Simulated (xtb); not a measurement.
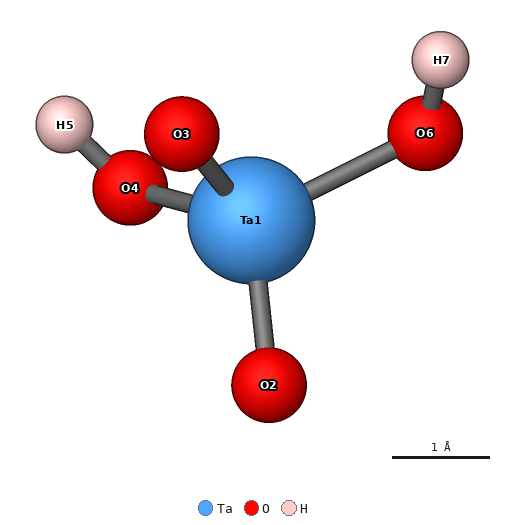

Fig. 1: The input geometry (ball-and-stick view, seen at a tilt; atoms are numbered from 1 in the order of the input). Sticks mark near contacts. Bond lengths as drawn: H–O 0.96 Å and O–Ta 1.74 to 2.03 Å.

Energy and gradient calculation of TaH$_{2}$O$_{4}$ (charge −1)

System: TaH$_{2}$O$_{4}$, charge −1, SMILES [O]=[Ta-](=[O])([OH])[OH].
Method: GFN-FF (xtb 6.7.1).

The geometry comes from this level: GFN2-xTB.

## The input (coord)
```
$coord
      0.278810192427      0.180733406559      0.833898344275  ta
      0.556996775233      0.750183476954      4.067295332555  o
      3.172283245409      0.107827772671     -0.755871552589  o
     -1.676961860254      2.961144145505     -0.929159438217  o
     -0.878136832852      3.612608329708     -2.419529740926  h
     -1.221122124472     -3.279052771451      0.147965555558  o
     -0.231869395492     -4.333463257208     -0.944598500655  h
$end
```

## File detailed.inp
```
$chrg -1
$spin 0
$end
```

Launched with:
```bash
xtb --input detailed.inp --grad --gfnff --parallel 1 -- coord > coord.out
```

## What the program printed
```
* xtb version 6.7.1
   ID    Z sym.   atoms
    1   73 ta     1
    2    8 o      2-4, 6
    3    1 h      5, 7

           -------------------------------------------------
          |                Calculation Setup                |
           -------------------------------------------------

          program call               : xtb --input detailed.inp --grad --gfnff --parallel 1 -- coord
          coordinate file            : coord
          omp threads                :                     1

          ==================== Thresholds ====================
          CN  :   150.00000
          rep :   500.00000
          disp:  2500.00000
          HB1 :   250.00000
          HB2 :   450.00000

          Pauling EN used:
          Z : 1  EN :  2.20
          Z : 8  EN :  3.44
          Z :73  EN :  1.50
          electric field strengths (au): 0.000

           -------------------------------------------------
          |           Force Field Initialization            |
           -------------------------------------------------

          distances ...
          ----------------------------------------
          generating topology and atomic info file ...
          pair mat ...
          computing topology distances matrix with Floyd-Warshall algo ...
          making topology EEQ charges ...
          #fragments for EEQ constrain: 1
          ----------------------------------------
          generating topology and atomic info file ...
          pair mat ...
          computing topology distances matrix with Floyd-Warshall algo ...
          making topology EEQ charges ...
          #fragments for EEQ constrain: 1
          rings ...
          # BATM   14
          # H in HB   2

  atom   neighbors  erfCN metchar sp-hybrid imet pi  qest     coordinates
    1  ta      4    3.51   0.07         3    2    0   0.490    0.278810    0.180733    0.833898
    2  o       1    0.98   0.00         2    0    0  -0.457    0.556997    0.750183    4.067295
    3  o       1    0.98   0.00         2    0    0  -0.457    3.172283    0.107828   -0.755872
    4  o       2    1.91   0.00         3    0    0  -0.471   -1.676962    2.961144   -0.929159
    5  h       1    1.00   0.01         0    0    0   0.183   -0.878137    3.612608   -2.419530
    6  o       2    1.91   0.00         3    0    0  -0.471   -1.221122   -3.279053    0.147966
    7  h       1    1.00   0.01         0    0    0   0.183   -0.231869   -4.333463   -0.944599

          #atoms :   7
          #bonds :   6
          #angl  :   8
          #tors  :   6
          #nmol  :   1
          #optfrag :   1
           -------------------------------------------------
          |                   G F N - F F                   |
          |          A general generic force-field          |
          |                  Version 1.0.3                  |
           -------------------------------------------------
          Number of HB bonds (bound hydrogen)     36
          Number of HB bonds (unbound hydrogen)   36
          Number of XB bonds                      0

 E+G (total)                   0 d,  0 h,  0 min,  0.000 sec
 distance/D3 list               ...        0 min,  0.000 sec (  1.066%)
 non bonded repulsion           ...        0 min,  0.000 sec ( 15.954%)
 dCN                            ...        0 min,  0.000 sec (  4.501%)
 EEQ energy and q               ...        0 min,  0.000 sec (  9.375%)
 D3                             ...        0 min,  0.000 sec ( 11.267%)
 EEQ gradient                   ...        0 min,  0.000 sec (  5.202%)
 bonds                          ...        0 min,  0.000 sec (  8.895%)
 bend and torsion               ...        0 min,  0.000 sec ( 10.882%)
 bonded ATM                     ...        0 min,  0.000 sec (  4.624%)
 HB/XB (incl list setup)        ...        0 min,  0.000 sec ( 22.458%)

         :::::::::::::::::::::::::::::::::::::::::::::::::::::
         ::                     SUMMARY                     ::
         :::::::::::::::::::::::::::::::::::::::::::::::::::::
         :: total energy              -2.140491114525 Eh    ::
         :: gradient norm              0.059564788475 Eh/a0 ::
         ::.................................................::
         :: bond energy               -0.658648183910 Eh    ::
         :: angle energy               0.000417570143 Eh    ::
         :: torsion energy             0.006392448252 Eh    ::
         :: repulsion energy           0.050339757320 Eh    ::
         :: electrostat energy        -1.536387672760 Eh    ::
         :: dispersion energy         -0.002548574397 Eh    ::
         :: HB energy                 -0.000000016178 Eh    ::
         :: XB energy                  0.000000000000 Eh    ::
         :: bonded atm energy         -0.000056442995 Eh    ::
         :: external energy            0.000000000000 Eh    ::
         :: add. restraining           0.000000000000 Eh    ::
         :: total charge              -1.000000000000 e     ::
         :::::::::::::::::::::::::::::::::::::::::::::::::::::

           -------------------------------------------------
          |                Property Printout                |
           -------------------------------------------------

molecular dipole:
                 x           y           z       tot (Debye)
 q only:       -0.585      -0.327      -1.500       4.175

           -------------------------------------------------
          | TOTAL ENERGY               -2.140491114525 Eh   |
          | GRADIENT NORM               0.059564788475 Eh/α |
           -------------------------------------------------
########################################################################
[WARNING] Runtime exception occurred
-1- gfnff_setup: Could not read topology file.
########################################################################

------------------------------------------------------------------------
------------------------------------------------------------------------
 total:
 *  cpu-time:     0 d,  0 h,  0 min,  0.002 sec
 * ratio c/w:     0.999 speedup
 SCF:
 *  cpu-time:     0 d,  0 h,  0 min,  0.000 sec
 * ratio c/w:     0.999 speedup
```

## Summary

```csv
quantity,value
outcome,converged
total energy,−2.140491 hartree
dispersion energy,−0.002549 hartree
largest force,1.439 eV/Å
hardware,"1 thread of Intel Xeon (Granite Rapids), 64 GiB of memory available, shared host"
peak memory,0.07 GiB
```
